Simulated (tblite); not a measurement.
## C4H8BNSi: geometry relaxation (part 1 of 2)

System: C4H8BNSi.
Method: GFN2-xTB geometry optimisation, gas phase (tblite 0.8.0).

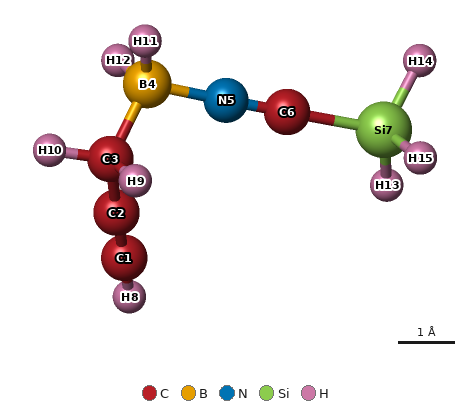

Fig. 1: The structure as given in the input (ball-and-stick view, seen at a tilt; atoms are numbered from 1 in the order of the input).

Summary

```tsv
quantity	value
outcome	converged
total energy	−501.3303 eV
hardware	1 CPU thread, shared host
peak memory	0.18 GiB
```

Input
```
{"job": {"kind": "relax", "xc": "GFN2-xTB", "basis": "xTB"}, "charge": 0, "multiplicity": 1}
C     -2.018000    -1.321600     1.087800
C     -1.965200    -0.235300     0.511000
C     -1.847400     1.046200    -0.157700
B     -0.905600     0.860100    -1.410400
N      0.408000     0.340200    -0.919500
C      1.427800    -0.077300    -0.563500
Si     3.048100    -0.750400    -0.012500
H     -2.091700    -2.254700     1.575600
H     -1.490000     1.826800     0.535300
H     -2.877200     1.355100    -0.488700
H     -0.764700     1.917700    -1.927600
H     -1.334700     0.046700    -2.163500
H      2.868700    -2.064600     0.666800
H      3.949800    -0.959900    -1.169500
H      3.587800     0.278900     0.908800
```

The first line tells a small driver script what to run in tblite; the rest is the geometry in Å.

Run as:
```bash
OMP_NUM_THREADS=1 python <driver script> task.json out
```

What the program printed
```
step      E/eV     max force
  0    -501.06269    3.157
  1    -500.95706    8.814
  2    -501.23483    0.692
  3    -501.24970    0.494
  4    -501.26396    1.608
  5    -501.28575    0.396
  6    -501.29451    0.406
  7    -501.30213    0.240
  8    -501.30458    0.198
  9    -501.30805    0.230
 10    -501.31081    0.285
 11    -501.31342    0.186
 12    -501.31526    0.120
 13    -501.31677    0.112
 14    -501.31800    0.135
 15    -501.31900    0.101
 16    -501.31971    0.080
 17    -501.32030    0.083
 18    -501.32093    0.083
 19    -501.32168    0.115
 20    -501.32242    0.095
 21    -501.32302    0.064
 22    -501.32350    0.066
 23    -501.32400    0.085
 24    -501.32456    0.103
 25    -501.32506    0.072
 26    -501.32537    0.046
 27    -501.32557    0.039
 28    -501.32577    0.053
 29    -501.32599    0.056
 30    -501.32617    0.033
 31    -501.32629    0.030
 32    -501.32637    0.029
 33    -501.32648    0.035
 34    -501.32661    0.039
 35    -501.32673    0.029
 36    -501.32683    0.027
 37    -501.32693    0.023
 38    -501.32705    0.037
 39    -501.32721    0.042
 40    -501.32736    0.032
 41    -501.32747    0.030
 42    -501.32754    0.022
 43    -501.32763    0.031
 44    -501.32775    0.037
 45    -501.32788    0.027
 46    -501.32798    0.023
 47    -501.32804    0.020
 48    -501.32810    0.023
 49    -501.32817    0.023
 50    -501.32824    0.020
 51    -501.32831    0.023
 52    -501.32839    0.027
 53    -501.32847    0.031
 54    -501.32854    0.022
 55    -501.32860    0.022
 56    -501.32865    0.025
 57    -501.32873    0.025
 58    -501.32883    0.029
 59    -501.32891    0.019
 60    -501.32897    0.019
 61    -501.32905    0.024
 62    -501.32916    0.028
 63    -501.32929    0.030
 64    -501.32939    0.026
 65    -501.32946    0.025
 66    -501.32952    0.024
 67    -501.32961    0.026
 68    -501.32971    0.029
 69    -501.32979    0.024
 70    -501.32985    0.023
 71    -501.32992    0.027
 72    -501.33002    0.037
 73    -501.33013    0.032
 74    -501.33020    0.018
 75    -501.33023    0.015
 76    -501.33026    0.014
 77    -501.33029    0.017
 78    -501.33032    0.013
 79    -501.33033    0.010
```

Trajectory as extended XYZ (Å, eV, eV/Å), 32 of the 80 frames kept, from step=0 to step=79
```
15
Properties=species:S:1:pos:R:3:forces:R:3 step=0 energy=-501.06269
C    -2.0180   -1.3216    1.0878    0.1330   2.7530  -1.4460
C    -1.9652   -0.2353    0.5110   -0.2850  -2.5250   1.8740
C    -1.8474    1.0462   -0.1577   -1.5200  -0.1220   1.1810
B    -0.9056    0.8601   -1.4104    1.1730  -0.1850  -0.7890
N     0.4080    0.3402   -0.9195   -0.2760   0.3100  -0.3910
C     1.4278   -0.0773   -0.5635   -0.8770   0.2580  -0.3350
Si    3.0481   -0.7504   -0.0125    0.8580  -0.4500   0.4450
H    -2.0917   -2.2547    1.5756    0.0250   0.2340  -0.1700
H    -1.4900    1.8268    0.5353   -0.1000  -0.3540  -0.0670
H    -2.8772    1.3551   -0.4887    0.8130  -0.2080   0.2200
H    -0.7647    1.9177   -1.9276    0.4550   0.0620  -0.1780
H    -1.3347    0.0467   -2.1635    0.1580  -0.1650  -0.0900
H     2.8687   -2.0646    0.6668   -0.0970   0.4830  -0.2050
H     3.9498   -0.9599   -1.1695   -0.3180   0.1540   0.1720
H     3.5878    0.2789    0.9088   -0.1420  -0.2450  -0.2210
15
Properties=species:S:1:pos:R:3:forces:R:3 step=3 energy=-501.24970
C    -2.0181   -1.3093    1.0817   -0.0110   0.1560  -0.0510
C    -1.9733   -0.2409    0.5352   -0.2110  -0.0170   0.4460
C    -1.8779    1.0329   -0.1262    0.0940  -0.1450   0.0470
B    -0.8789    0.8558   -1.4271   -0.0270   0.0190  -0.0240
N     0.3967    0.3522   -0.9349    0.4550  -0.0440  -0.0940
C     1.4131   -0.0751   -0.5696   -0.3880   0.0870  -0.1580
Si    3.0653   -0.7594   -0.0020   -0.1220   0.0660  -0.0110
H    -2.0898   -2.2396    1.5657    0.0300   0.0580  -0.0750
H    -1.4940    1.8145    0.5360   -0.0620  -0.1970   0.1350
H    -2.8601    1.3495   -0.4832    0.0210  -0.0710   0.0400
H    -0.7475    1.9204   -1.9343    0.3430   0.0330  -0.1120
H    -1.3282    0.0404   -2.1677    0.1610  -0.1080  -0.0960
H     2.8646   -2.0505    0.6614   -0.1130   0.1280  -0.0190
H     3.9397   -0.9545   -1.1650   -0.1480   0.1030   0.0150
H     3.5839    0.2715    0.9025   -0.0220  -0.0690  -0.0420
15
Properties=species:S:1:pos:R:3:forces:R:3 step=5 energy=-501.28575
C    -2.0197   -1.3072    1.0833   -0.0170  -0.2830   0.1730
C    -1.9929   -0.2295    0.5722   -0.0480   0.3590  -0.0690
C    -1.8747    1.0163   -0.1155   -0.0030   0.2720  -0.2480
B    -0.8748    0.8562   -1.4319   -0.1020   0.0420  -0.0540
N     0.4045    0.3634   -0.9572    0.3690  -0.1410   0.0290
C     1.4058   -0.0797   -0.5739   -0.2440   0.0920  -0.1320
Si    3.0565   -0.7548   -0.0015   -0.1690   0.0780  -0.1090
H    -2.0866   -2.2304    1.5566   -0.0250  -0.3360   0.1740
H    -1.5002    1.7948    0.5483    0.0440  -0.0140   0.1560
H    -2.8552    1.3421   -0.4786    0.0770  -0.0930   0.0380
H    -0.7135    1.9237   -1.9456    0.1450  -0.1120   0.0030
H    -1.3124    0.0296   -2.1770    0.1510   0.0280  -0.0200
H     2.8535   -2.0364    0.6586   -0.1330  -0.0380   0.0600
H     3.9244   -0.9443   -1.1630   -0.0760   0.0770  -0.0720
H     3.5811    0.2641    0.8976    0.0290   0.0700   0.0710
15
Properties=species:S:1:pos:R:3:forces:R:3 step=8 energy=-501.30458
C    -2.0216   -1.3107    1.0896   -0.0230   0.0300   0.0400
C    -2.0053   -0.2193    0.5927    0.0710  -0.1760  -0.0580
C    -1.8696    1.0215   -0.1203    0.0150  -0.0550   0.1190
B    -0.8752    0.8584   -1.4371    0.0560  -0.0060   0.0070
N     0.4117    0.3674   -0.9737   -0.0690  -0.0210  -0.0080
C     1.4014   -0.0822   -0.5805   -0.0020   0.0170  -0.0460
Si    3.0431   -0.7482   -0.0059    0.0410  -0.0110   0.0470
H    -2.0869   -2.2451    1.5629   -0.0190   0.0290   0.0220
H    -1.4997    1.7859    0.5648    0.0410   0.0600   0.0110
H    -2.8515    1.3347   -0.4760   -0.0190   0.0350  -0.0300
H    -0.6851    1.9173   -1.9520    0.0440  -0.0350  -0.0240
H    -1.2928    0.0263   -2.1842    0.0610   0.0320  -0.0360
H     2.8365   -2.0303    0.6610   -0.1130   0.0210   0.0150
H     3.9098   -0.9325   -1.1685   -0.0670   0.0600  -0.0730
H     3.5808    0.2649    0.8996   -0.0170   0.0210   0.0140
15
Properties=species:S:1:pos:R:3:forces:R:3 step=10 energy=-501.31081
C    -2.0250   -1.3139    1.0988   -0.0160   0.0000   0.0380
C    -2.0043   -0.2259    0.5950    0.0850  -0.0590  -0.0870
C    -1.8669    1.0201   -0.1129    0.0080  -0.0550  -0.0010
B    -0.8708    0.8590   -1.4392   -0.0440  -0.0020   0.0620
N     0.4108    0.3665   -0.9820   -0.1420   0.0210   0.0010
C     1.3985   -0.0816   -0.5883    0.2600  -0.0880   0.0760
Si    3.0398   -0.7457   -0.0042   -0.0080   0.0170   0.0030
H    -2.0890   -2.2509    1.5688   -0.0220   0.0540   0.0120
H    -1.4956    1.7865    0.5742   -0.0030  -0.0290  -0.0560
H    -2.8498    1.3336   -0.4766    0.0770   0.0100   0.0410
H    -0.6666    1.9108   -1.9575   -0.0070   0.0420  -0.0240
H    -1.2771    0.0278   -2.1913   -0.0170   0.0170  -0.0390
H     2.8167   -2.0253    0.6637   -0.0820   0.0310  -0.0010
H     3.8958   -0.9206   -1.1782   -0.0650   0.0410  -0.0250
H     3.5790    0.2675    0.9021   -0.0240  -0.0010  -0.0020
15
Properties=species:S:1:pos:R:3:forces:R:3 step=13 energy=-501.31677
C    -2.0297   -1.3157    1.1111    0.0030   0.0130  -0.0040
C    -1.9904   -0.2408    0.5819    0.0080   0.0500   0.0190
C    -1.8616    1.0150   -0.1093    0.0530  -0.0180  -0.0970
B    -0.8700    0.8594   -1.4356    0.0430  -0.0050  -0.0540
N     0.4095    0.3589   -0.9788    0.0920  -0.0270   0.0570
C     1.4065   -0.0812   -0.5938   -0.0830   0.0490  -0.0140
Si    3.0397   -0.7435   -0.0015    0.0120  -0.0010  -0.0020
H    -2.0945   -2.2524    1.5783   -0.0180   0.0050   0.0250
H    -1.4908    1.7852    0.5746    0.0050  -0.1010  -0.0190
H    -2.8413    1.3347   -0.4728    0.0190  -0.0290   0.0490
H    -0.6562    1.9083   -1.9622   -0.0180   0.0200   0.0380
H    -1.2679    0.0337   -2.2005   -0.0500   0.0150   0.0030
H     2.7899   -2.0185    0.6664   -0.0330   0.0300  -0.0100
H     3.8772   -0.9062   -1.1905   -0.0270   0.0100   0.0080
H     3.5750    0.2710    0.9053   -0.0050  -0.0100   0.0020
15
Properties=species:S:1:pos:R:3:forces:R:3 step=15 energy=-501.31900
C    -2.0312   -1.3145    1.1150    0.0090   0.0010  -0.0100
C    -1.9847   -0.2431    0.5796   -0.0060  -0.0090   0.0210
C    -1.8554    1.0099   -0.1150    0.0190  -0.0110  -0.0100
B    -0.8670    0.8590   -1.4378    0.0600  -0.0080  -0.0810
N     0.4111    0.3566   -0.9755    0.0160   0.0160  -0.0170
C     1.4099   -0.0803   -0.5942   -0.0810   0.0450   0.0010
Si    3.0398   -0.7422   -0.0007    0.0020   0.0030   0.0110
H    -2.0979   -2.2508    1.5830   -0.0180   0.0110   0.0280
H    -1.4889    1.7756    0.5727    0.0670  -0.0300   0.0170
H    -2.8359    1.3327   -0.4670   -0.0470  -0.0260  -0.0150
H    -0.6530    1.9102   -1.9616   -0.0080   0.0020   0.0440
H    -1.2685    0.0365   -2.2043   -0.0260   0.0120   0.0020
H     2.7769   -2.0129    0.6664   -0.0180  -0.0070   0.0040
H     3.8675   -0.8998   -1.1942    0.0150  -0.0070  -0.0170
H     3.5729    0.2710    0.9063    0.0160   0.0070   0.0210
15
Properties=species:S:1:pos:R:3:forces:R:3 step=18 energy=-501.32093
C    -2.0316   -1.3150    1.1183    0.0070  -0.0170  -0.0010
C    -1.9808   -0.2453    0.5801    0.0050  -0.0310  -0.0240
C    -1.8493    1.0044   -0.1201   -0.0250  -0.0030   0.0370
B    -0.8606    0.8583   -1.4471   -0.0740   0.0110   0.0360
N     0.4118    0.3582   -0.9784   -0.0270   0.0210  -0.0650
C     1.4084   -0.0763   -0.5923    0.0480  -0.0040   0.0470
Si    3.0384   -0.7397    0.0005   -0.0150   0.0120  -0.0020
H    -2.1033   -2.2484    1.5913   -0.0150   0.0110   0.0310
H    -1.4783    1.7633    0.5733    0.0570   0.0060  -0.0190
H    -2.8346    1.3269   -0.4638    0.0190  -0.0160  -0.0180
H    -0.6489    1.9133   -1.9573   -0.0020   0.0380  -0.0060
H    -1.2708    0.0395   -2.2094   -0.0070  -0.0060  -0.0410
H     2.7623   -2.0084    0.6669    0.0030  -0.0050  -0.0020
H     3.8599   -0.8943   -1.1993    0.0110  -0.0130   0.0160
H     3.5731    0.2716    0.9098    0.0170  -0.0060   0.0090
15
Properties=species:S:1:pos:R:3:forces:R:3 step=20 energy=-501.32242
C    -2.0309   -1.3172    1.1205    0.0010  -0.0260   0.0110
C    -1.9763   -0.2510    0.5764   -0.0040  -0.0010  -0.0150
C    -1.8462    0.9999   -0.1209    0.0070  -0.0070   0.0000
B    -0.8608    0.8585   -1.4531   -0.0770   0.0200   0.0520
N     0.4123    0.3601   -0.9849    0.0240  -0.0160  -0.0320
C     1.4068   -0.0706   -0.5872   -0.0030   0.0200   0.0060
Si    3.0370   -0.7371    0.0020   -0.0090   0.0050  -0.0010
H    -2.1097   -2.2452    1.6018   -0.0080  -0.0130   0.0280
H    -1.4626    1.7545    0.5715   -0.0080  -0.0010  -0.0360
H    -2.8335    1.3209   -0.4635    0.0630   0.0080   0.0220
H    -0.6483    1.9193   -1.9527   -0.0150   0.0170  -0.0220
H    -1.2750    0.0423   -2.2167    0.0130   0.0140  -0.0380
H     2.7513   -2.0062    0.6672    0.0200   0.0200  -0.0170
H     3.8561   -0.8921   -1.2022   -0.0110  -0.0100   0.0560
H     3.5755    0.2719    0.9141    0.0080  -0.0280  -0.0130
15
Properties=species:S:1:pos:R:3:forces:R:3 step=23 energy=-501.32400
C    -2.0302   -1.3214    1.1237   -0.0060  -0.0080   0.0130
C    -1.9725   -0.2586    0.5728   -0.0050  -0.0130   0.0280
C    -1.8410    0.9932   -0.1216    0.0290  -0.0220  -0.0080
B    -0.8664    0.8605   -1.4559    0.0640  -0.0080  -0.0550
N     0.4132    0.3612   -0.9956   -0.0120  -0.0010  -0.0020
C     1.4046   -0.0623   -0.5819   -0.0320   0.0260  -0.0370
Si    3.0340   -0.7337    0.0039   -0.0270   0.0080   0.0090
H    -2.1170   -2.2433    1.6155    0.0000  -0.0160   0.0110
H    -1.4482    1.7459    0.5661   -0.0250   0.0070   0.0100
H    -2.8265    1.3167   -0.4607    0.0000   0.0330   0.0220
H    -0.6506    1.9260   -1.9503   -0.0370  -0.0260  -0.0060
H    -1.2775    0.0480   -2.2279    0.0170   0.0410  -0.0080
H     2.7430   -2.0019    0.6656    0.0140  -0.0040  -0.0020
H     3.8518   -0.8914   -1.1985    0.0070  -0.0100   0.0220
H     3.5790    0.2689    0.9171    0.0120  -0.0090   0.0010
15
Properties=species:S:1:pos:R:3:forces:R:3 step=25 energy=-501.32506
C    -2.0304   -1.3258    1.1277   -0.0090   0.0100   0.0110
C    -1.9708   -0.2645    0.5736    0.0130  -0.0180   0.0240
C    -1.8347    0.9864   -0.1230   -0.0050  -0.0070   0.0150
B    -0.8667    0.8617   -1.4616    0.0520  -0.0150  -0.0470
N     0.4125    0.3623   -1.0052   -0.0270   0.0210   0.0010
C     1.4017   -0.0546   -0.5811    0.0270  -0.0060  -0.0240
Si    3.0286   -0.7300    0.0059   -0.0210   0.0070   0.0090
H    -2.1224   -2.2438    1.6269    0.0030   0.0000  -0.0050
H    -1.4405    1.7395    0.5630    0.0010   0.0000   0.0320
H    -2.8195    1.3165   -0.4558   -0.0280   0.0180   0.0020
H    -0.6545    1.9290   -1.9502   -0.0310   0.0040  -0.0140
H    -1.2765    0.0557   -2.2381   -0.0040   0.0110  -0.0250
H     2.7380   -1.9983    0.6640   -0.0010  -0.0300   0.0160
H     3.8481   -0.8914   -1.1928    0.0200  -0.0090  -0.0120
H     3.5827    0.2654    0.9191    0.0100   0.0160   0.0190
15
Properties=species:S:1:pos:R:3:forces:R:3 step=28 energy=-501.32577
C    -2.0314   -1.3282    1.1320   -0.0070   0.0080   0.0110
C    -1.9677   -0.2688    0.5748    0.0070   0.0160  -0.0070
C    -1.8315    0.9820   -0.1230   -0.0070   0.0120  -0.0020
B    -0.8643    0.8616   -1.4684   -0.0470   0.0120   0.0210
N     0.4120    0.3642   -1.0105    0.0230   0.0090  -0.0040
C     1.4015   -0.0496   -0.5837    0.0160  -0.0070  -0.0210
Si    3.0245   -0.7278    0.0082    0.0280  -0.0160   0.0080
H    -2.1256   -2.2444    1.6339    0.0050  -0.0030  -0.0050
H    -1.4350    1.7346    0.5638    0.0040  -0.0200   0.0110
H    -2.8172    1.3174   -0.4523    0.0050  -0.0130   0.0080
H    -0.6606    1.9321   -1.9517   -0.0120   0.0140  -0.0170
H    -1.2770    0.0612   -2.2479   -0.0030  -0.0100  -0.0230
H     2.7344   -1.9988    0.6646   -0.0040  -0.0010   0.0060
H     3.8477   -0.8924   -1.1899    0.0000  -0.0030   0.0120
H     3.5858    0.2647    0.9223   -0.0090   0.0020   0.0040
15
Properties=species:S:1:pos:R:3:forces:R:3 step=31 energy=-501.32629
C    -2.0333   -1.3279    1.1364    0.0000   0.0070   0.0030
C    -1.9648   -0.2705    0.5758   -0.0080  -0.0010  -0.0130
C    -1.8302    0.9802   -0.1225    0.0100  -0.0010  -0.0050
B    -0.8670    0.8627   -1.4716    0.0020   0.0060   0.0050
N     0.4138    0.3675   -1.0148    0.0110   0.0060  -0.0160
C     1.4040   -0.0474   -0.5896   -0.0100   0.0030  -0.0200
Si    3.0248   -0.7283    0.0112    0.0010  -0.0040  -0.0030
H    -2.1266   -2.2450    1.6371    0.0050   0.0040  -0.0040
H    -1.4313    1.7293    0.5667    0.0080  -0.0020  -0.0030
H    -2.8161    1.3173   -0.4487   -0.0010  -0.0140   0.0110
H    -0.6681    1.9357   -1.9555   -0.0080  -0.0130   0.0070
H    -1.2774    0.0642   -2.2574    0.0100   0.0080   0.0270
H     2.7325   -2.0001    0.6662   -0.0060   0.0120   0.0030
H     3.8486   -0.8943   -1.1860    0.0050  -0.0040   0.0100
H     3.5866    0.2646    0.9253   -0.0180  -0.0070  -0.0020
15
Properties=species:S:1:pos:R:3:forces:R:3 step=33 energy=-501.32648
C    -2.0340   -1.3273    1.1383    0.0020   0.0050  -0.0020
C    -1.9645   -0.2714    0.5751    0.0000  -0.0180  -0.0050
C    -1.8287    0.9792   -0.1228    0.0000  -0.0060   0.0100
B    -0.8682    0.8638   -1.4721    0.0340  -0.0050  -0.0060
N     0.4152    0.3696   -1.0185   -0.0110   0.0100  -0.0130
C     1.4047   -0.0465   -0.5930    0.0130  -0.0050  -0.0090
Si    3.0247   -0.7286    0.0119   -0.0290   0.0100  -0.0120
H    -2.1268   -2.2449    1.6384    0.0020   0.0050  -0.0030
H    -1.4289    1.7266    0.5674    0.0080   0.0070  -0.0020
H    -2.8154    1.3157   -0.4464   -0.0070   0.0000   0.0030
H    -0.6707    1.9362   -1.9564   -0.0070   0.0010   0.0050
H    -1.2766    0.0659   -2.2591    0.0020  -0.0010   0.0230
H     2.7306   -1.9991    0.6670   -0.0090   0.0010   0.0090
H     3.8489   -0.8950   -1.1839    0.0160  -0.0070  -0.0040
H     3.5853    0.2639    0.9263   -0.0140   0.0020   0.0050
15
Properties=species:S:1:pos:R:3:forces:R:3 step=36 energy=-501.32683
C    -2.0350   -1.3262    1.1426    0.0070  -0.0160  -0.0050
C    -1.9626   -0.2748    0.5720    0.0140  -0.0030   0.0110
C    -1.8258    0.9769   -0.1225   -0.0020   0.0000   0.0050
B    -0.8671    0.8656   -1.4738   -0.0030   0.0040  -0.0030
N     0.4181    0.3743   -1.0264   -0.0040   0.0010   0.0050
C     1.4069   -0.0446   -0.6020    0.0090  -0.0010  -0.0030
Si    3.0218   -0.7285    0.0120   -0.0050   0.0010  -0.0090
H    -2.1271   -2.2442    1.6410   -0.0030  -0.0110   0.0080
H    -1.4225    1.7218    0.5685   -0.0040   0.0060  -0.0020
H    -2.8146    1.3126   -0.4412    0.0110   0.0160  -0.0070
H    -0.6781    1.9383   -1.9575    0.0050   0.0260  -0.0040
H    -1.2756    0.0688   -2.2596   -0.0090  -0.0250   0.0000
H     2.7251   -1.9972    0.6700   -0.0120   0.0030   0.0010
H     3.8520   -0.8976   -1.1798    0.0120  -0.0070   0.0030
H     3.5802    0.2629    0.9292   -0.0160   0.0040   0.0000
15
Properties=species:S:1:pos:R:3:forces:R:3 step=38 energy=-501.32705
C    -2.0349   -1.3269    1.1441    0.0090  -0.0200  -0.0060
C    -1.9604   -0.2770    0.5711    0.0090   0.0160   0.0130
C    -1.8247    0.9759   -0.1217    0.0120   0.0030  -0.0090
B    -0.8662    0.8668   -1.4750   -0.0340   0.0120  -0.0060
N     0.4195    0.3770   -1.0296    0.0080  -0.0020   0.0090
C     1.4087   -0.0437   -0.6078   -0.0190   0.0110  -0.0100
Si    3.0198   -0.7285    0.0111    0.0300  -0.0140   0.0060
H    -2.1271   -2.2449    1.6425   -0.0020  -0.0130   0.0070
H    -1.4199    1.7205    0.5690   -0.0070  -0.0010   0.0010
H    -2.8136    1.3128   -0.4391    0.0170   0.0090  -0.0050
H    -0.6822    1.9415   -1.9584    0.0070   0.0020   0.0010
H    -1.2760    0.0680   -2.2590   -0.0020  -0.0110   0.0020
H     2.7216   -1.9961    0.6719   -0.0130   0.0110  -0.0080
H     3.8555   -0.9001   -1.1772    0.0030  -0.0050   0.0130
H     3.5756    0.2628    0.9307   -0.0180   0.0010  -0.0080
```

Run time: the GFN2-xTB geometry optimisation behind this (15 atoms in its input) took 0.48 s (wall time) on one thread of Arm Neoverse V1. The machine was shared, so the time is rough.
